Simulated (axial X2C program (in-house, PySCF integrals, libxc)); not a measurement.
Relativistic diatomic calculation for RfLi⁺

System: RfLi⁺. The reference is closed-shell RfLi⁺; the roots are vertical excitation energies. The distance is the PBE0 minimum at charge 1.
Method: EOM-EE-CCSD, two-component X2C with atomic mean-field Coulomb and Gaunt terms, Rf dyall-acv3z, Li dyall-acv3z (cores contracted) (axial X2C program (in-house, PySCF integrals, libxc)).

## The input
```
{"zs": [104, 3], "q": 1, "bas": ["dyall-acv3z", "dyall-acv3z"], "r0": 2.9, "eom": "ee", "thr": -2.0, "nmax": 88}
```

The line is the task of a batch: nuclear charges, charge, bases, a first guess of the distance and further settings. This report covers the levels named above. The log is that of the reference distance 3.167 Å.

Hardware: 1 thread of Arm Neoverse V2, 24 GiB of memory available, shared host.

Launched within a batch (the task file carries these settings):
```bash
python <driver script> task.json out
```

## The program's output
```
two-component X2C + atomic mean field  HF
basis functions 282  fitting functions 1218  grid points 5088
iter        total energy     max residual
   1     -38635.040791695     2.68e+00
   2     -38635.087243479     1.68e-02
   3     -38635.088209741     9.01e-02
   4     -38635.088971629     2.44e-02
   5     -38635.089208148     7.58e-03
   6     -38635.089382132     1.74e-02
   7     -38635.089429041     7.43e-03
   8     -38635.089452183     6.22e-04
   9     -38635.089457685     1.87e-03
  10     -38635.089458462     5.30e-04
  11     -38635.089458846     3.77e-04
  12     -38635.089459104     6.05e-04
  13     -38635.089459305     3.76e-04
  14     -38635.089459421     3.23e-05
  15     -38635.089459461     1.00e-04
  16     -38635.089459469     5.69e-05
  17     -38635.089459470     1.03e-05
  18     -38635.089459470     3.32e-06
  19     -38635.089459470     3.24e-06
  20     -38635.089459470     8.06e-07
converged
one-electron -52236.73218957  Coulomb 14205.57753455  exact exchange -608.51812833  xc functional 0.00000000  nuclear repulsion 52.13239337  atomic mean-field constant -47.54906949
correlated 12  virtual 356  natural virtual 88  E(MP2) -0.264573833  MP2 remainder -0.062164392
iter   CCSD correlation   residual
   1     -0.206918603   1.49e-01
   2     -0.215387895   8.67e-02
   3     -0.217462722   4.55e-02
   4     -0.217836573   2.46e-02
   5     -0.218389509   1.39e-02
   6     -0.218395839   8.46e-03
   7     -0.218476866   5.53e-03
   8     -0.218497122   3.41e-03
   9     -0.218494759   2.12e-03
  10     -0.218503055   1.31e-03
  11     -0.218512018   9.17e-04
  12     -0.218516930   5.12e-04
  13     -0.218517437   3.05e-04
  14     -0.218516549   1.82e-04
  15     -0.218516645   1.12e-04
  16     -0.218516822   7.01e-05
  17     -0.218517334   4.52e-05
  18     -0.218517561   3.06e-05
  19     -0.218517786   2.23e-05
  20     -0.218517857   1.57e-05
  21     -0.218517899   1.17e-05
  22     -0.218517970   8.24e-06
  23     -0.218518020   5.92e-06
  24     -0.218518064   4.01e-06
  25     -0.218518060   2.74e-06
(T) -0.009412424344302206  T1 0.0634  D1 0.1531  max T2 0.090
EOM-EE-CCSD roots
2*Omega      energy/Eh   energy/eV  one-particle weight
    0       0.01430510      0.3893      0.945
    0       0.03042530      0.8279      0.936
    0       0.03253631      0.8854      0.935
    0       0.04558688      1.2405      0.924
    0       0.07489106      2.0379      0.928
    2       0.00452141      0.1230      0.947
    2       0.02080284      0.5661      0.942
    2       0.03239840      0.8816      0.927
    2       0.04216060      1.1472      0.920
    4       0.00780712      0.2124      0.940
    4       0.03542679      0.9640      0.933
    4       0.04503672      1.2255      0.913
    6       0.03752682      1.0212      0.931
```

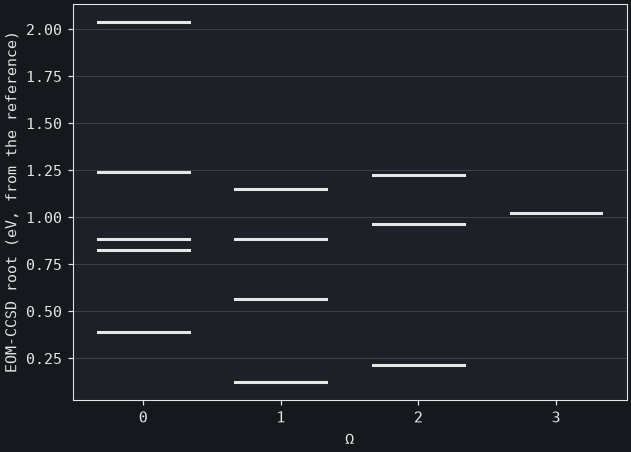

Figure 1. EOM-CCSD roots by Ω at 3.17 Å. The lowest has Ω = 1 and lies at 0.123 eV, with one-particle weight 0.95.

## Key numbers

| quantity | value |
| --- | --- |
| outcome | converged |
| HF energy of the reference RfLi⁺ | −38635.08946 hartree |
| MP2 energy of the reference RfLi⁺ | −38635.35403 hartree |
| CCSD energy of the reference RfLi⁺ (with the MP2 share of the virtual spinors left out of the coupled-cluster step) | −38635.37014 hartree |
| CCSD(T) energy of the reference RfLi⁺ | −38635.37955 hartree |
| T1 diagnostic (spinor form; for a closed shell √2 times the usual value) | 0.063 |
| wall time | 29 s |
| peak memory | 0.81 GiB |
